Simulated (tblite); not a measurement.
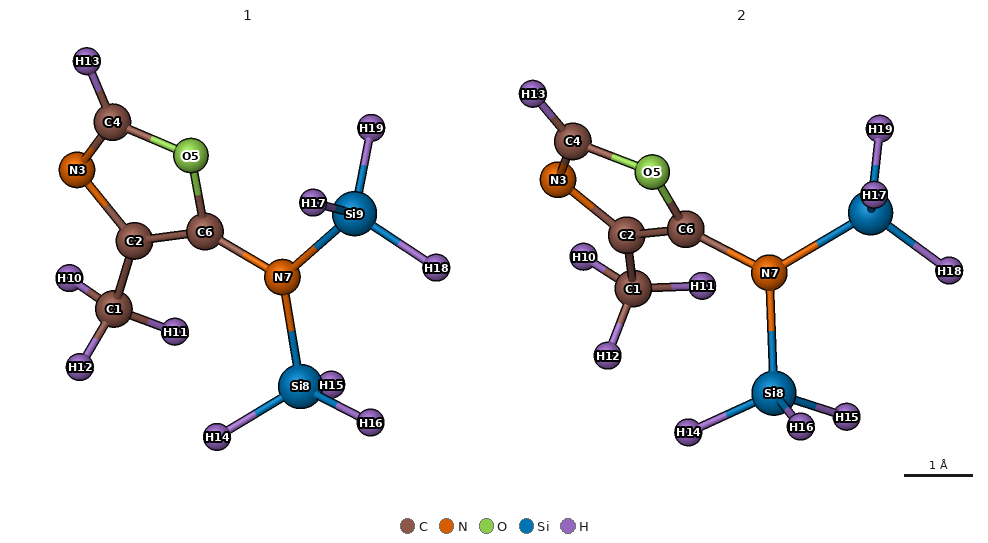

Two geometries of C4H10N2OSi2, drawn at one scale. One is the start of a relaxation, the other its converged end. Style: ball-and-stick. Shown at a tilt.

Level of theory: tblite 0.8.0, GFN2-xTB geometry optimisation, gas phase. 

> Which one is relaxed?

Structure 1 is the relaxed one. The atom that moves furthest after the best rigid fit is H16 (1.34 Å). Largest moves by element: H 1.34 Å, C 0.67 Å, Si 0.65 Å, O 0.63 Å, N 0.25 Å. Near-neighbour distances that change, for instance: O5–Si9 3.320 → 2.649 Å, N3–C4 1.362 → 1.285 Å, N7–Si8 1.801 → 1.744 Å, C6–N7 1.416 → 1.366 Å. Bond angles that change, for instance: C6–N7–Si9 122.8° → 111.6°, Si8–N7–Si9 118.7° → 126.5°, N3–C4–O5 106.7° → 113.5°. Among other motions, torsion angles change about N7–Si8 by about 45°, C6–N7 by about 40°. The energy falls by 15.3 kcal/mol in 166 geometry steps.

The GFN2-xTB geometry optimisation behind this (19 atoms in its input) took 2.6 s (wall time) on one thread of Arm Neoverse N1, with a peak memory of 0.18 GiB. The host was shared with other jobs.
